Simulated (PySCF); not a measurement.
# C5H11NOSi: what the fields show

```tsv
atom	x (Å)	y (Å)	z (Å)
C	-1.4251	1.7350	1.0577
C	-1.8206	0.9146	0.1030
C	-0.9529	-0.0936	-0.5997
C	-1.6537	-1.4536	-0.6750
N	0.3445	-0.2333	0.0295
C	1.5102	0.0791	-0.5754
O	1.5577	0.4926	-1.7223
Si	3.1298	-0.1715	0.4212
H	-2.0997	2.4388	1.5133
H	-0.4076	1.7544	1.4128
H	-2.8454	0.9296	-0.2426
H	-0.7460	0.2640	-1.6175
H	-2.5928	-1.3629	-1.2139
H	-1.0227	-2.1714	-1.1940
H	-1.8615	-1.8272	0.3265
H	0.3529	-0.5682	0.9798
H	3.8395	-1.3131	-0.1500
H	2.7623	-0.4531	1.8159
H	3.9212	1.0490	0.3232
```

Geometry: GFN2-xTB.

Method: PBE0/pcSseg-1, SCF density, gas phase, non-relativistic in PySCF 2.14.0.

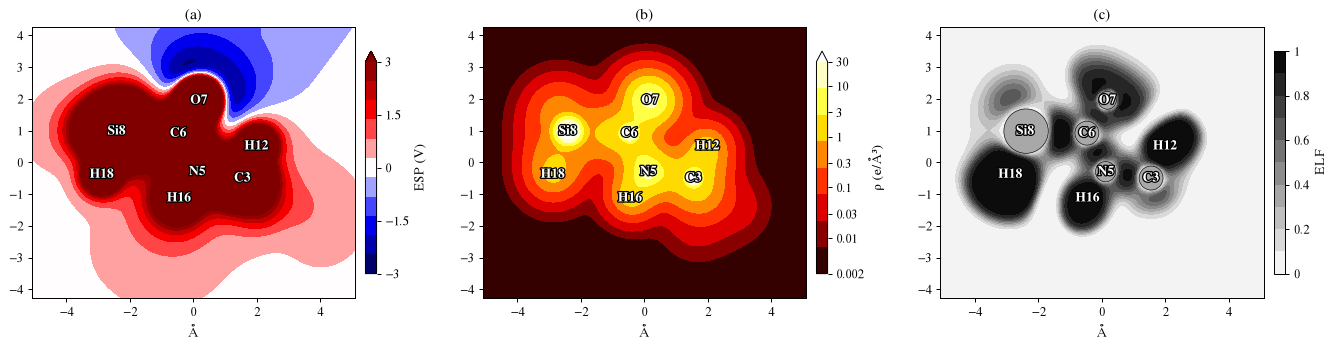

Figure 1. (a) electrostatic potential; (b) electron density; (c) ELF on the plane of atoms C6, N5 and H16. Grey discs cover the atomic cores in the ELF map.

What does the map show?

Answer. Atoms in the plane: C, N, O, Si and H.
C–O (1.22 Å): ρ is about 3.2 e/Å³ halfway; the ELF peaks at about 0.85 between the atoms (a short, multiple covalent bond).
C–N (1.35 Å): ρ at the midpoint is about 2.4 e/Å³; the ELF peaks at about 0.90 between the atoms (a covalent bond).
C–Si (1.92 Å): the density is about 0.92 e/Å³ at the midpoint; the ELF peaks at about 1 between the atoms: a covalent bond.
N–H (1.01 Å): ρ at the midpoint is about 2.9 e/Å³; the ELF climbs to about 1 towards the hydrogen, as it does in any bond to H (a covalent bond by its length).
C–N (1.45 Å): ρ is about 1.9 e/Å³ halfway; the ELF peaks at about 0.95 between the atoms (a covalent bond).
The ELF also peaks beside O7, away from the bonds: lone-pair regions.
In this plane, outside the dense part of the molecule, the potential is most negative (−2.5 V) near O7.

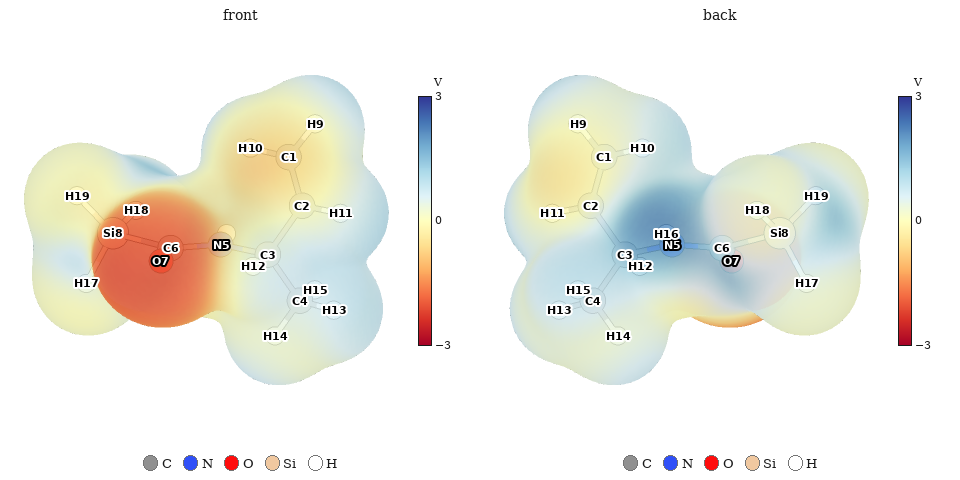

Figure 2. The electrostatic potential painted on the density surface at 0.002 e/bohr³, seen from the front and from behind; red is negative and blue positive.

Describe the electrostatic potential map.

Answer. The most negative region (about −2.0 V) lies over O7, the most positive (about +2.0 V) over H16. O7 is a likely acceptor of a hydrogen bond.

What dipole moment does the calculation give?

Answer. Its dipole moment is 3.32 D.

The PBE0/pcSseg-1 NMR shielding run behind this (19 atoms in its input) took 78 s of wall time on one thread of Arm Neoverse N1, with a peak memory of 0.88 GiB. The host was shared with other jobs.
